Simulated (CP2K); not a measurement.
Cyclopentadiene has these distinct C atoms: C1 (bonded to 2 C and 2 H), C2 (bonded to 2 C and H) and C3 (bonded to 2 C and H).

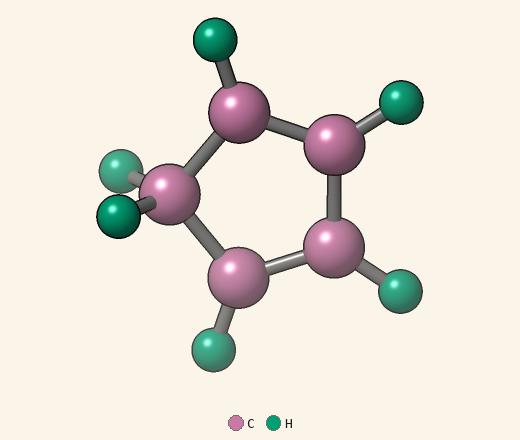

The molecule (carbon pink, hydrogen teal).

```xyz
11

C    -0.6282   -0.9286    0.0612
C    -1.0535    0.4568   -0.3368
C     0.0213    1.2813   -0.2750
C     1.1947    0.5155    0.1553
C     0.8367   -0.7769    0.3579
H    -0.8148   -1.6650   -0.7405
H    -1.1909   -1.2988    0.9367
H    -2.0667    0.7267   -0.6229
H     0.0283    2.3450   -0.5062
H     2.1909    0.9334    0.2892
H     1.4822   -1.5894    0.6811
```

Their partial C K spectra (CP2K XAS_TDP, all-electron GAPW, PBEh(45%), aug-cc-pVDZ, TDA, GW2X-corrected core level, no relativity) are given in random order, each times the number of alike atoms.

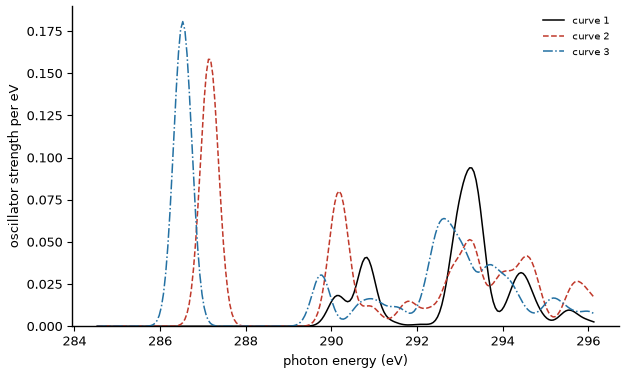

Gaussian full width 0.5 eV, oscillator strength per eV, alike atoms added, rows of zeros left out.

Which curve belongs to which atom?

Curve 1: C1 (bonded to 2 C and 2 H), leading line at 290.14 eV (f = 0.010 an atom), ionisation energy 292.11 eV, term value 1.97 eV. Curve 2: C3 (bonded to 2 C and H), leading line at 287.15 eV (f = 0.042 an atom), ionisation energy 291.79 eV, term value 4.64 eV. Curve 3: C2 (bonded to 2 C and H), leading line at 286.53 eV (f = 0.048 an atom), ionisation energy 291.53 eV, term value 5.00 eV. The leading line of an atom is its first one with 35 % of the strongest within 2.5 eV of its lowest line over the strength cut. A line lies at the core ionisation energy, which rises as an atom loses charge to its neighbours or to a π system, less the term value, which is large for a low π* or σ* orbital with weight on that atom.

Run time: 29 s on 4 threads of Arm Neoverse N1, shared host (CP2K, core-level spectrum, PBEh(45%), all-electron, C5H6, 11 atoms, basis aug-cc-pVDZ).

[Banner, clock and machine lines of the logs are left out without a mark of their own.]

[Logs are printed without paths, hosts, clocks, repeated set-up lines and the standing remarks that a program may print on its own settings, such as how far it seeks lower states.]

[Hosts, paths, dates, database ids (printed as entryN), source tags and the programs' standing remarks are cut or masked in the printed files.]
